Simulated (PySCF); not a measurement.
# C3H8Si2 (SMILES C#C[SiH2]C[SiH3]): what the fields show

Input file:

```
{"job": {"kind": "nmr", "xc": "PBE0", "basis": "pcSseg-1", "pop": false}, "charge": 0, "multiplicity": 1}
C      1.867800     1.423900     0.625700
C      1.413800     0.301600     0.701000
Si     0.545900    -1.257100     0.344200
C     -1.167900    -0.846700    -0.413400
Si    -2.179000     0.684300     0.375400
H      2.310400     2.384500     0.630200
H      1.589000    -1.848100    -0.478600
H      0.418400    -2.195600     1.463500
H     -1.012900    -0.667400    -1.430800
H     -1.786900    -1.773700    -0.413700
H     -3.543100     0.658600    -0.082800
H     -2.137100     0.734500     1.762600
H     -1.465500     1.920400    -0.113500
```

Command:

```sh
OMP_NUM_THREADS=1 python probes_run.py task.json out
```

Geometry: GFN2-xTB, MD frame at 250 fs, 400 K.

Level of theory: PySCF 2.14.0, PBE0/pcSseg-1, SCF density, gas phase, non-relativistic.

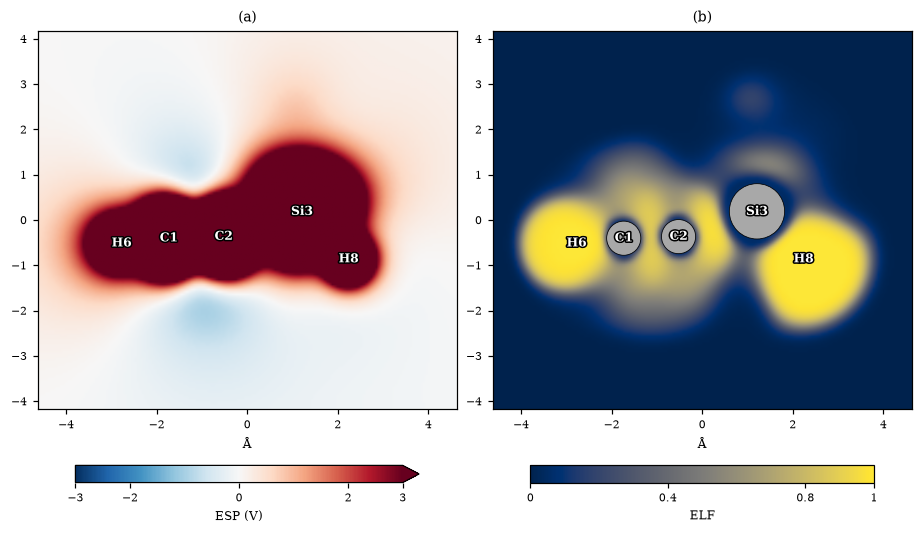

Figure 1. (a) electrostatic potential; (b) electron localisation function on the plane of atoms C2, Si3 and H8. Grey discs cover the atomic cores in the ELF map.

Question: What do the fields say about this system?

Answer: The section cuts through C, Si and H sites. C–C (1.21 Å): the ELF peaks at about 0.85 between the atoms (a short, multiple covalent bond). C–Si (1.82 Å): the ELF peaks at about 0.95 between the atoms (a shared electron pair). C–H (1.06 Å): the ELF climbs to about 1 towards the hydrogen, as it does in any bond to H (a covalent bond by its length). In this plane, outside the dense part of the molecule, the potential is most negative (−1.0 V) near C2.

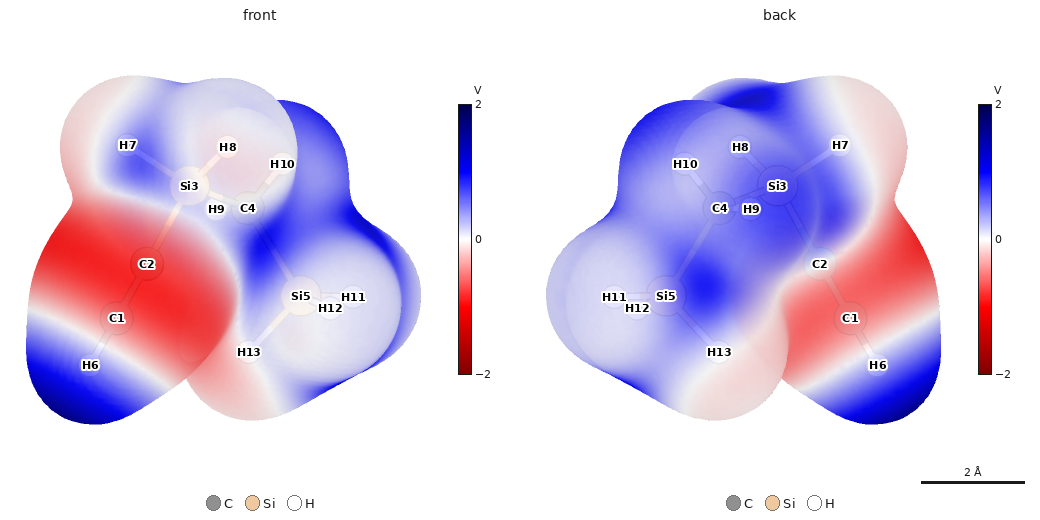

Figure 2. The electrostatic potential painted on the density surface at 0.002 e/bohr³, seen from the front and from behind; the colour scale runs from red (negative) to blue (positive).

Question: Which sites attract a positive test charge, and which a negative one?

Answer: A positive charge is drawn to the negative regions and a negative charge to the positive ones. The most negative region (about −0.9 V) lies over C1 and C2, the most positive (about +1.6 V) over H6.

Question: How polar is the molecule by this calculation?

Answer: Its dipole moment is 1.00 D.

Cost: the PBE0/pcSseg-1 NMR shielding run behind this (13 atoms in its input) needed 40 s on one thread of Intel Xeon at 2.5 GHz, with a peak memory of 0.69 GiB. The host was shared, so the time is rough.
